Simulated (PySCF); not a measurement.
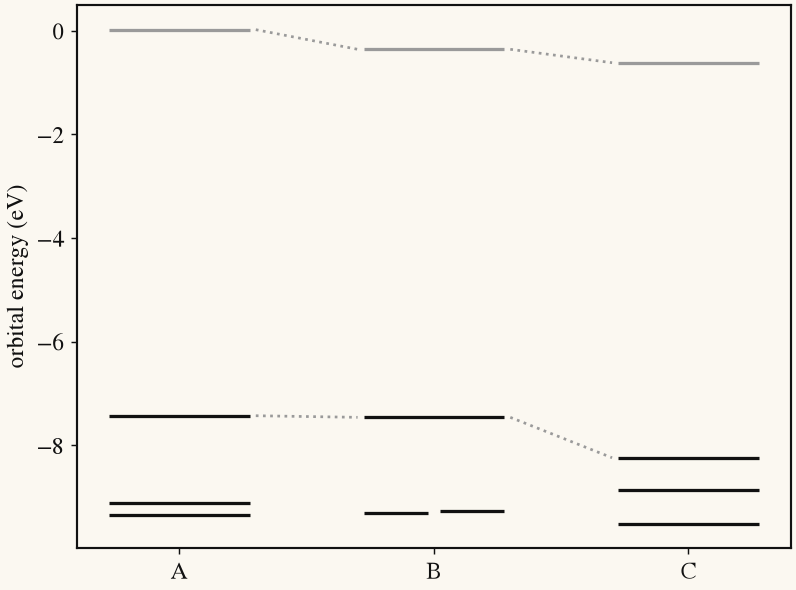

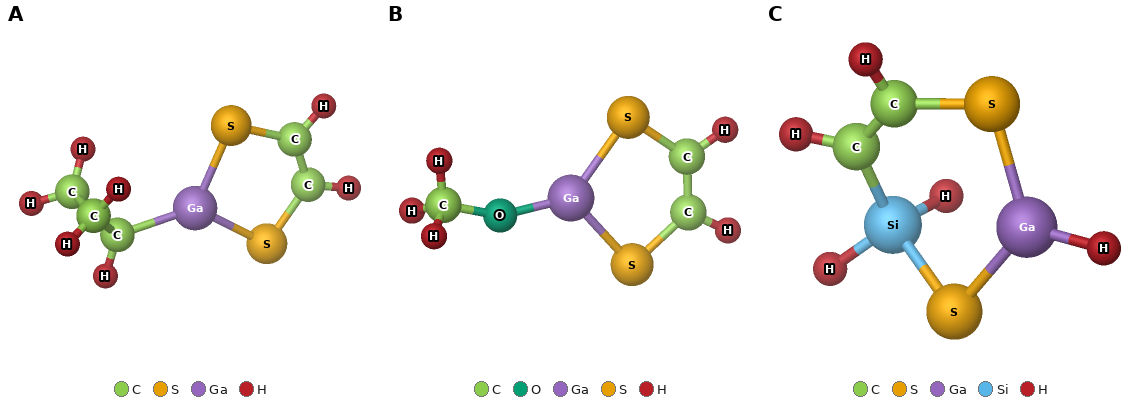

Related molecules: A is C₅H₇GaS₂, SMILES C1=C[S][Ga]([CH]2CC2)[S]1, singlet; B is C₃H₅GaOS₂, SMILES C[O][Ga]1[S]C=C[S]1, singlet; C is C₂H₅GaS₂Si, SMILES C1=C[S][GaH][S][SiH2]1, singlet. Frontier orbital energies, CAM-B3LYP/def2-SVPD, PySCF, at a GFN2-xTB geometry (no frequency check); drawn are at most three filled levels and, in grey, the LUMO with any level within 0.03 eV of it; dotted lines join the HOMOs and the LUMOs.

What does the change do to the frontier levels?

Answer. From A to B the HOMO hardly moves and the LUMO falls by 0.38 eV, so the separation goes from 7.45 to 7.10 eV. From A to C the HOMO falls by 0.81 eV and the LUMO falls by 0.64 eV, so the separation goes from 7.45 to 7.62 eV.

Limits of at least one run: empty levels above zero depend strongly on the basis; one conformer of a flexible molecule; the tight-binding geometry is rougher than a DFT one and adds to the error.

Time and hardware: 3 timed runs behind this (TDDFT CAM-B3LYP/def2-SVPD; inputs of 11 to 15 atoms) needed 82 s to 2.2 min of wall time each, on one thread of Arm Neoverse N1. The hosts were shared, so the times are rough.
